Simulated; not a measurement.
# InSiH6ClO3: molecular dynamics (part 1 of 4)

The run: molecular dynamics of InSiH6ClO3. Method and program: RKS LDA/def2-SVP.

It belongs to a series of runs on one base structure; here: dynamics from the highest image of the converged band. Figures and captions count atoms from 1; the log counts them from 0 in places.

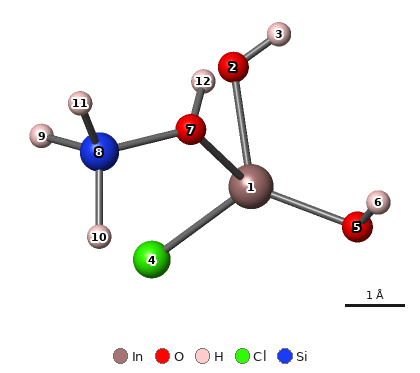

*The input geometry (ball-and-stick view, seen at a tilt; atoms are numbered from 1 in the order of the input). Sticks mark near contacts.*

### Key numbers

```json
{"quantity": "outcome", "value": "finished"}
{"quantity": "mean temperature over the second half", "value": "190 K"}
{"quantity": "trajectory", "value": "200 steps, 100 fs"}
{"quantity": "ensemble", "value": "nve"}
{"quantity": "temperature in the input", "value": "300.0 K"}
{"quantity": "time step", "value": "0.5 fs"}
{"quantity": "potential energy (last step)", "value": "−31679.0977 eV"}
{"quantity": "mean-field energy (last step)", "value": "−31679.0977 eV"}
{"quantity": "largest force (length of the vector) (last step)", "value": "1.582 eV/Å"}
{"quantity": "hardware", "value": "4 threads of Arm Neoverse V2, 24 GiB of memory available, shared host"}
{"quantity": "wall time", "value": "3.5 min (CPU time 13 min)"}
{"quantity": "peak memory", "value": "0.2 GiB"}
```

### Notes

So short a trajectory is not equilibrated.

### The input
```yaml
crystal:
  periodic: [false, false, false]
  atoms:
    - { symbol: In, position_ang: [0.08862, -0.028859, 0.158043] }
    - { symbol: O, position_ang: [-0.275901, -0.450275, 2.173951] }
    - { symbol: H, position_ang: [-1.14557, -0.822332, 2.416168] }
    - { symbol: Cl, position_ang: [2.29517, -0.442317, -0.41929] }
    - { symbol: O, position_ang: [-1.410018, -0.031767, -1.138697] }
    - { symbol: H, position_ang: [-2.07666, 0.626787, -0.856923] }
    - { symbol: O, position_ang: [0.281809, 1.729461, 1.485418] }
    - { symbol: Si, position_ang: [1.718166, 2.593421, 1.702246] }
    - { symbol: H, position_ang: [2.789994, 1.718248, 2.291082] }
    - { symbol: H, position_ang: [2.133529, 3.109347, 0.354975] }
    - { symbol: H, position_ang: [1.440839, 3.745434, 2.62943] }
    - { symbol: H, position_ang: [-0.026777, 0.904853, 2.161495] }
basis:
  gaussian: { orbitals: def2-SVP }
hamiltonian:
  xc: lda
md:
  timestep: 0.5
  n_steps: 200
  ensemble: nve
  temperature: 300.0
  initial_velocities: maxwell_boltzmann
  seed: 11804
```

Launched with:
```bash
dft run input.yaml --threads 4 --pin off --max-ram 5120MiB --backend cpu --events-out ev --progress --plain --runs-dir out
```

### Output
```
Engine: dft, aarch64-unknown-linux-gnu
Functional definition: SPW92
  exchange = slater_x
  correlation = pw_c
1484 factors; their error is unknown
mean field evaluation 1: about -31663.4428 eV, gradient 9.3e1 eV
mean field evaluation 2: about -31548.9396 eV, gradient 2.3e2 eV
mean field evaluation 4: about -31677.2078 eV, gradient 3.2e1 eV
mean field evaluation 8: about -31679.2854 eV, gradient 7.6e-1 eV
mean field evaluation 16: about -31679.2238 eV, gradient 2.2e-3 eV
mean field -31679.22383082 eV, -1164.1900028335 hartree, gradient 3.9e-5 eV, S^2 0.000000; 0 other end points of the search recorded, 0 dependent functions left out
the calculation of the forces begins
reference -31679.22388450 eV, -1164.1900048061 hartree; 41, 41 occupied and 93, 93 virtual orbitals, 1484 factors
md step     0: t =     0.00 fs  T =   300.0 K  F+E_penalty+E_count = -31679.22383082 eV  E_kin = 0.387780 eV  conserved = -31678.83605082 eV  (30 SCF iters)
these checks for a lower state are left out or cut short: starts, cluster_reference, orbital_swaps, neighbouring_geometries, increment
1484 factors; their error is unknown
mean field -31679.21910493 eV, -1164.1898291602 hartree, gradient 2.0e-5 eV, S^2 0.000000; 0 other end points of the search recorded, 0 dependent functions left out
the calculation of the forces begins
reference -31679.21915866 eV, -1164.1898311347 hartree; 41, 41 occupied and 93, 93 virtual orbitals, 1484 factors
md step     1: t =     0.50 fs  T =   296.4 K  F+E_penalty+E_count = -31679.21910493 eV  E_kin = 0.383156 eV  conserved = -31678.83594875 eV  (31 SCF iters)
[... from here on the SCF iterations and repeated set-up lines of each step are left out, up to the last step ...]
md step     2: t =     1.00 fs  T =   287.0 K  F+E_penalty+E_count = -31679.20664705 eV  E_kin = 0.370960 eV  conserved = -31678.83568715 eV  (30 SCF iters)
md step     3: t =     1.50 fs  T =   274.7 K  F+E_penalty+E_count = -31679.19049011 eV  E_kin = 0.355102 eV  conserved = -31678.83538796 eV  (31 SCF iters)
md step     4: t =     2.00 fs  T =   263.1 K  F+E_penalty+E_count = -31679.17524162 eV  E_kin = 0.340046 eV  conserved = -31678.83519525 eV  (31 SCF iters)
md step     5: t =     2.50 fs  T =   254.3 K  F+E_penalty+E_count = -31679.16389267 eV  E_kin = 0.328702 eV  conserved = -31678.83519095 eV  (31 SCF iters)
md step     6: t =     3.00 fs  T =   248.5 K  F+E_penalty+E_count = -31679.15656781 eV  E_kin = 0.321220 eV  conserved = -31678.83534768 eV  (31 SCF iters)
md step     7: t =     3.50 fs  T =   244.0 K  F+E_penalty+E_count = -31679.15091264 eV  E_kin = 0.315356 eV  conserved = -31678.83555711 eV  (31 SCF iters)
md step     8: t =     4.00 fs  T =   238.3 K  F+E_penalty+E_count = -31679.14371771 eV  E_kin = 0.308014 eV  conserved = -31678.83570366 eV  (31 SCF iters)
md step     9: t =     4.50 fs  T =   229.8 K  F+E_penalty+E_count = -31679.13270753 eV  E_kin = 0.296988 eV  conserved = -31678.83571941 eV  (31 SCF iters)
md step    10: t =     5.00 fs  T =   218.2 K  F+E_penalty+E_count = -31679.11762771 eV  E_kin = 0.282027 eV  conserved = -31678.83560025 eV  (31 SCF iters)
md step    11: t =     5.50 fs  T =   205.0 K  F+E_penalty+E_count = -31679.10033894 eV  E_kin = 0.264944 eV  conserved = -31678.83539525 eV  (31 SCF iters)
md step    12: t =     6.00 fs  T =   192.5 K  F+E_penalty+E_count = -31679.08404014 eV  E_kin = 0.248849 eV  conserved = -31678.83519108 eV  (31 SCF iters)
md step    13: t =     6.50 fs  T =   183.2 K  F+E_penalty+E_count = -31679.07190856 eV  E_kin = 0.236828 eV  conserved = -31678.83508017 eV  (31 SCF iters)
md step    14: t =     7.00 fs  T =   178.3 K  F+E_penalty+E_count = -31679.06564781 eV  E_kin = 0.230525 eV  conserved = -31678.83512276 eV  (32 SCF iters)
md step    15: t =     7.50 fs  T =   177.4 K  F+E_penalty+E_count = -31679.06457770 eV  E_kin = 0.229269 eV  conserved = -31678.83530879 eV  (31 SCF iters)
md step    16: t =     8.00 fs  T =   178.1 K  F+E_penalty+E_count = -31679.06580025 eV  E_kin = 0.230241 eV  conserved = -31678.83555904 eV  (30 SCF iters)
md step    17: t =     8.50 fs  T =   177.7 K  F+E_penalty+E_count = -31679.06544143 eV  E_kin = 0.229683 eV  conserved = -31678.83575846 eV  (31 SCF iters)
md step    18: t =     9.00 fs  T =   173.8 K  F+E_penalty+E_count = -31679.06042268 eV  E_kin = 0.224610 eV  conserved = -31678.83581279 eV  (31 SCF iters)
md step    19: t =     9.50 fs  T =   165.8 K  F+E_penalty+E_count = -31679.04994167 eV  E_kin = 0.214256 eV  conserved = -31678.83568555 eV  (30 SCF iters)
md step    20: t =    10.00 fs  T =   155.2 K  F+E_penalty+E_count = -31679.03600741 eV  E_kin = 0.200582 eV  conserved = -31678.83542506 eV  (31 SCF iters)
md step    21: t =    10.50 fs  T =   145.1 K  F+E_penalty+E_count = -31679.02267383 eV  E_kin = 0.187523 eV  conserved = -31678.83515051 eV  (31 SCF iters)
md step    22: t =    11.00 fs  T =   138.6 K  F+E_penalty+E_count = -31679.01417527 eV  E_kin = 0.179174 eV  conserved = -31678.83500156 eV  (31 SCF iters)
md step    23: t =    11.50 fs  T =   137.5 K  F+E_penalty+E_count = -31679.01279442 eV  E_kin = 0.177737 eV  conserved = -31678.83505766 eV  (32 SCF iters)
md step    24: t =    12.00 fs  T =   141.1 K  F+E_penalty+E_count = -31679.01766353 eV  E_kin = 0.182376 eV  conserved = -31678.83528756 eV  (31 SCF iters)
md step    25: t =    12.50 fs  T =   146.7 K  F+E_penalty+E_count = -31679.02523678 eV  E_kin = 0.189665 eV  conserved = -31678.83557191 eV  (31 SCF iters)
md step    26: t =    13.00 fs  T =   151.1 K  F+E_penalty+E_count = -31679.03110699 eV  E_kin = 0.195330 eV  conserved = -31678.83577729 eV  (31 SCF iters)
md step    27: t =    13.50 fs  T =   151.8 K  F+E_penalty+E_count = -31679.03206991 eV  E_kin = 0.196248 eV  conserved = -31678.83582145 eV  (31 SCF iters)
md step    28: t =    14.00 fs  T =   148.3 K  F+E_penalty+E_count = -31679.02741999 eV  E_kin = 0.191719 eV  conserved = -31678.83570146 eV  (30 SCF iters)
md step    29: t =    14.50 fs  T =   142.0 K  F+E_penalty+E_count = -31679.01903106 eV  E_kin = 0.183550 eV  conserved = -31678.83548085 eV  (31 SCF iters)
md step    30: t =    15.00 fs  T =   135.4 K  F+E_penalty+E_count = -31679.01034658 eV  E_kin = 0.175081 eV  conserved = -31678.83526556 eV  (31 SCF iters)
md step    31: t =    15.50 fs  T =   131.2 K  F+E_penalty+E_count = -31679.00473236 eV  E_kin = 0.169577 eV  conserved = -31678.83515550 eV  (30 SCF iters)
md step    32: t =    16.00 fs  T =   130.5 K  F+E_penalty+E_count = -31679.00392372 eV  E_kin = 0.168727 eV  conserved = -31678.83519654 eV  (30 SCF iters)
md step    33: t =    16.50 fs  T =   133.0 K  F+E_penalty+E_count = -31679.00730117 eV  E_kin = 0.171942 eV  conserved = -31678.83535959 eV  (31 SCF iters)
md step    34: t =    17.00 fs  T =   136.8 K  F+E_penalty+E_count = -31679.01232930 eV  E_kin = 0.176770 eV  conserved = -31678.83555967 eV  (30 SCF iters)
md step    35: t =    17.50 fs  T =   139.4 K  F+E_penalty+E_count = -31679.01587441 eV  E_kin = 0.180175 eV  conserved = -31678.83569919 eV  (31 SCF iters)
md step    36: t =    18.00 fs  T =   139.3 K  F+E_penalty+E_count = -31679.01573027 eV  E_kin = 0.180021 eV  conserved = -31678.83570941 eV  (30 SCF iters)
md step    37: t =    18.50 fs  T =   136.3 K  F+E_penalty+E_count = -31679.01170832 eV  E_kin = 0.176134 eV  conserved = -31678.83557390 eV  (31 SCF iters)
md step    38: t =    19.00 fs  T =   131.9 K  F+E_penalty+E_count = -31679.00588633 eV  E_kin = 0.170545 eV  conserved = -31678.83534170 eV  (30 SCF iters)
md step    39: t =    19.50 fs  T =   129.0 K  F+E_penalty+E_count = -31679.00181848 eV  E_kin = 0.166697 eV  conserved = -31678.83512124 eV  (30 SCF iters)
md step    40: t =    20.00 fs  T =   129.8 K  F+E_penalty+E_count = -31679.00284534 eV  E_kin = 0.167809 eV  conserved = -31678.83503671 eV  (31 SCF iters)
md step    41: t =    20.50 fs  T =   135.4 K  F+E_penalty+E_count = -31679.01021172 eV  E_kin = 0.175059 eV  conserved = -31678.83515247 eV  (30 SCF iters)
md step    42: t =    21.00 fs  T =   144.4 K  F+E_penalty+E_count = -31679.02211756 eV  E_kin = 0.186696 eV  conserved = -31678.83542113 eV  (31 SCF iters)
md step    43: t =    21.50 fs  T =   153.8 K  F+E_penalty+E_count = -31679.03444541 eV  E_kin = 0.198738 eV  conserved = -31678.83570740 eV  (31 SCF iters)
md step    44: t =    22.00 fs  T =   160.1 K  F+E_penalty+E_count = -31679.04280929 eV  E_kin = 0.206939 eV  conserved = -31678.83587021 eV  (31 SCF iters)
md step    45: t =    22.50 fs  T =   161.6 K  F+E_penalty+E_count = -31679.04470888 eV  E_kin = 0.208870 eV  conserved = -31678.83583868 eV  (30 SCF iters)
md step    46: t =    23.00 fs  T =   158.6 K  F+E_penalty+E_count = -31679.04063577 eV  E_kin = 0.204998 eV  conserved = -31678.83563809 eV  (31 SCF iters)
md step    47: t =    23.50 fs  T =   153.4 K  F+E_penalty+E_count = -31679.03369993 eV  E_kin = 0.198330 eV  conserved = -31678.83536954 eV  (31 SCF iters)
md step    48: t =    24.00 fs  T =   149.3 K  F+E_penalty+E_count = -31679.02807855 eV  E_kin = 0.192921 eV  conserved = -31678.83515754 eV  (31 SCF iters)
md step    49: t =    24.50 fs  T =   148.5 K  F+E_penalty+E_count = -31679.02707067 eV  E_kin = 0.191975 eV  conserved = -31678.83509599 eV  (31 SCF iters)
md step    50: t =    25.00 fs  T =   152.0 K  F+E_penalty+E_count = -31679.03164781 eV  E_kin = 0.196443 eV  conserved = -31678.83520457 eV  (30 SCF iters)
md step    51: t =    25.50 fs  T =   158.4 K  F+E_penalty+E_count = -31679.04014046 eV  E_kin = 0.204714 eV  conserved = -31678.83542673 eV  (31 SCF iters)
md step    52: t =    26.00 fs  T =   165.1 K  F+E_penalty+E_count = -31679.04909806 eV  E_kin = 0.213435 eV  conserved = -31678.83566293 eV  (31 SCF iters)
md step    53: t =    26.50 fs  T =   169.4 K  F+E_penalty+E_count = -31679.05483446 eV  E_kin = 0.219020 eV  conserved = -31678.83581425 eV  (30 SCF iters)
md step    54: t =    27.00 fs  T =   169.6 K  F+E_penalty+E_count = -31679.05500184 eV  E_kin = 0.219189 eV  conserved = -31678.83581243 eV  (31 SCF iters)
md step    55: t =    27.50 fs  T =   165.6 K  F+E_penalty+E_count = -31679.04966316 eV  E_kin = 0.214018 eV  conserved = -31678.83564538 eV  (31 SCF iters)
md step    56: t =    28.00 fs  T =   159.4 K  F+E_penalty+E_count = -31679.04144432 eV  E_kin = 0.206066 eV  conserved = -31678.83537801 eV  (31 SCF iters)
md step    57: t =    28.50 fs  T =   154.2 K  F+E_penalty+E_count = -31679.03448643 eV  E_kin = 0.199345 eV  conserved = -31678.83514101 eV  (31 SCF iters)
md step    58: t =    29.00 fs  T =   152.7 K  F+E_penalty+E_count = -31679.03240207 eV  E_kin = 0.197329 eV  conserved = -31678.83507352 eV  (31 SCF iters)
md step    59: t =    29.50 fs  T =   155.5 K  F+E_penalty+E_count = -31679.03619070 eV  E_kin = 0.200964 eV  conserved = -31678.83522623 eV  (30 SCF iters)
md step    60: t =    30.00 fs  T =   160.9 K  F+E_penalty+E_count = -31679.04348375 eV  E_kin = 0.207963 eV  conserved = -31678.83552038 eV  (31 SCF iters)
md step    61: t =    30.50 fs  T =   165.5 K  F+E_penalty+E_count = -31679.04974333 eV  E_kin = 0.213946 eV  conserved = -31678.83579697 eV  (31 SCF iters)
md step    62: t =    31.00 fs  T =   166.2 K  F+E_penalty+E_count = -31679.05068860 eV  E_kin = 0.214774 eV  conserved = -31678.83591454 eV  (31 SCF iters)
md step    63: t =    31.50 fs  T =   161.4 K  F+E_penalty+E_count = -31679.04446919 eV  E_kin = 0.208646 eV  conserved = -31678.83582343 eV  (31 SCF iters)
md step    64: t =    32.00 fs  T =   152.3 K  F+E_penalty+E_count = -31679.03246097 eV  E_kin = 0.196885 eV  conserved = -31678.83557601 eV  (31 SCF iters)
md step    65: t =    32.50 fs  T =   141.7 K  F+E_penalty+E_count = -31679.01848276 eV  E_kin = 0.183192 eV  conserved = -31678.83529027 eV  (31 SCF iters)
md step    66: t =    33.00 fs  T =   133.0 K  F+E_penalty+E_count = -31679.00697623 eV  E_kin = 0.171885 eV  conserved = -31678.83509078 eV  (31 SCF iters)
md step    67: t =    33.50 fs  T =   128.4 K  F+E_penalty+E_count = -31679.00106123 eV  E_kin = 0.166007 eV  conserved = -31678.83505380 eV  (31 SCF iters)
md step    68: t =    34.00 fs  T =   128.5 K  F+E_penalty+E_count = -31679.00133940 eV  E_kin = 0.166162 eV  conserved = -31678.83517707 eV  (31 SCF iters)
md step    69: t =    34.50 fs  T =   131.9 K  F+E_penalty+E_count = -31679.00590503 eV  E_kin = 0.170513 eV  conserved = -31678.83539181 eV  (31 SCF iters)
md step    70: t =    35.00 fs  T =   136.0 K  F+E_penalty+E_count = -31679.01140444 eV  E_kin = 0.175805 eV  conserved = -31678.83559929 eV  (30 SCF iters)
md step    71: t =    35.50 fs  T =   138.4 K  F+E_penalty+E_count = -31679.01458081 eV  E_kin = 0.178871 eV  conserved = -31678.83571012 eV  (31 SCF iters)
md step    72: t =    36.00 fs  T =   137.7 K  F+E_penalty+E_count = -31679.01368878 eV  E_kin = 0.178015 eV  conserved = -31678.83567364 eV  (31 SCF iters)
md step    73: t =    36.50 fs  T =   134.4 K  F+E_penalty+E_count = -31679.00928678 eV  E_kin = 0.173786 eV  conserved = -31678.83550082 eV  (31 SCF iters)
md step    74: t =    37.00 fs  T =   130.6 K  F+E_penalty+E_count = -31679.00403009 eV  E_kin = 0.168754 eV  conserved = -31678.83527654 eV  (32 SCF iters)
md step    75: t =    37.50 fs  T =   128.6 K  F+E_penalty+E_count = -31679.00133010 eV  E_kin = 0.166198 eV  conserved = -31678.83513172 eV  (32 SCF iters)
md step    76: t =    38.00 fs  T =   130.1 K  F+E_penalty+E_count = -31679.00336124 eV  E_kin = 0.168195 eV  conserved = -31678.83516649 eV  (31 SCF iters)
md step    77: t =    38.50 fs  T =   134.8 K  F+E_penalty+E_count = -31679.00957258 eV  E_kin = 0.174198 eV  conserved = -31678.83537466 eV  (32 SCF iters)
md step    78: t =    39.00 fs  T =   140.2 K  F+E_penalty+E_count = -31679.01679908 eV  E_kin = 0.181158 eV  conserved = -31678.83564091 eV  (32 SCF iters)
md step    79: t =    39.50 fs  T =   143.3 K  F+E_penalty+E_count = -31679.02100795 eV  E_kin = 0.185192 eV  conserved = -31678.83581553 eV  (31 SCF iters)
md step    80: t =    40.00 fs  T =   142.2 K  F+E_penalty+E_count = -31679.01956315 eV  E_kin = 0.183758 eV  conserved = -31678.83580554 eV  (32 SCF iters)
md step    81: t =    40.50 fs  T =   137.0 K  F+E_penalty+E_count = -31679.01265504 eV  E_kin = 0.177037 eV  conserved = -31678.83561807 eV  (32 SCF iters)
md step    82: t =    41.00 fs  T =   129.9 K  F+E_penalty+E_count = -31679.00322285 eV  E_kin = 0.167880 eV  conserved = -31678.83534265 eV  (32 SCF iters)
md step    83: t =    41.50 fs  T =   124.1 K  F+E_penalty+E_count = -31678.99556977 eV  E_kin = 0.160464 eV  conserved = -31678.83510605 eV  (32 SCF iters)
md step    84: t =    42.00 fs  T =   122.5 K  F+E_penalty+E_count = -31678.99339921 eV  E_kin = 0.158387 eV  conserved = -31678.83501265 eV  (32 SCF iters)
md step    85: t =    42.50 fs  T =   126.2 K  F+E_penalty+E_count = -31678.99819154 eV  E_kin = 0.163093 eV  conserved = -31678.83509823 eV  (32 SCF iters)
md step    86: t =    43.00 fs  T =   134.1 K  F+E_penalty+E_count = -31679.00863079 eV  E_kin = 0.173311 eV  conserved = -31678.83532010 eV  (33 SCF iters)
md step    87: t =    43.50 fs  T =   143.6 K  F+E_penalty+E_count = -31679.02124984 eV  E_kin = 0.185666 eV  conserved = -31678.83558388 eV  (32 SCF iters)
md step    88: t =    44.00 fs  T =   151.7 K  F+E_penalty+E_count = -31679.03189358 eV  E_kin = 0.196105 eV  conserved = -31678.83578823 eV  (32 SCF iters)
md step    89: t =    44.50 fs  T =   155.9 K  F+E_penalty+E_count = -31679.03733566 eV  E_kin = 0.201480 eV  conserved = -31678.83585581 eV  (32 SCF iters)
md step    90: t =    45.00 fs  T =   155.3 K  F+E_penalty+E_count = -31679.03650374 eV  E_kin = 0.200747 eV  conserved = -31678.83575692 eV  (32 SCF iters)
md step    91: t =    45.50 fs  T =   151.2 K  F+E_penalty+E_count = -31679.03093600 eV  E_kin = 0.195412 eV  conserved = -31678.83552420 eV  (32 SCF iters)
md step    92: t =    46.00 fs  T =   146.2 K  F+E_penalty+E_count = -31679.02423118 eV  E_kin = 0.188974 eV  conserved = -31678.83525729 eV  (31 SCF iters)
md step    93: t =    46.50 fs  T =   143.4 K  F+E_penalty+E_count = -31679.02048937 eV  E_kin = 0.185402 eV  conserved = -31678.83508743 eV  (31 SCF iters)
md step    94: t =    47.00 fs  T =   144.8 K  F+E_penalty+E_count = -31679.02230500 eV  E_kin = 0.187200 eV  conserved = -31678.83510532 eV  (30 SCF iters)
md step    95: t =    47.50 fs  T =   150.2 K  F+E_penalty+E_count = -31679.02939703 eV  E_kin = 0.194098 eV  conserved = -31678.83529908 eV  (31 SCF iters)
md step    96: t =    48.00 fs  T =   157.2 K  F+E_penalty+E_count = -31679.03879223 eV  E_kin = 0.203234 eV  conserved = -31678.83555796 eV  (31 SCF iters)
md step    97: t =    48.50 fs  T =   163.0 K  F+E_penalty+E_count = -31679.04649980 eV  E_kin = 0.210757 eV  conserved = -31678.83574257 eV  (30 SCF iters)
md step    98: t =    49.00 fs  T =   165.5 K  F+E_penalty+E_count = -31679.04963912 eV  E_kin = 0.213875 eV  conserved = -31678.83576388 eV  (30 SCF iters)
md step    99: t =    49.50 fs  T =   164.2 K  F+E_penalty+E_count = -31679.04782879 eV  E_kin = 0.212208 eV  conserved = -31678.83562047 eV  (31 SCF iters)
md step   100: t =    50.00 fs  T =   160.8 K  F+E_penalty+E_count = -31679.04323831 eV  E_kin = 0.207851 eV  conserved = -31678.83538775 eV  (30 SCF iters)
md step   101: t =    50.50 fs  T =   158.0 K  F+E_penalty+E_count = -31679.03943918 eV  E_kin = 0.204262 eV  conserved = -31678.83517733 eV  (31 SCF iters)
md step   102: t =    51.00 fs  T =   158.3 K  F+E_penalty+E_count = -31679.03968661 eV  E_kin = 0.204603 eV  conserved = -31678.83508366 eV  (31 SCF iters)
md step   103: t =    51.50 fs  T =   162.7 K  F+E_penalty+E_count = -31679.04545024 eV  E_kin = 0.210307 eV  conserved = -31678.83514353 eV  (30 SCF iters)
```
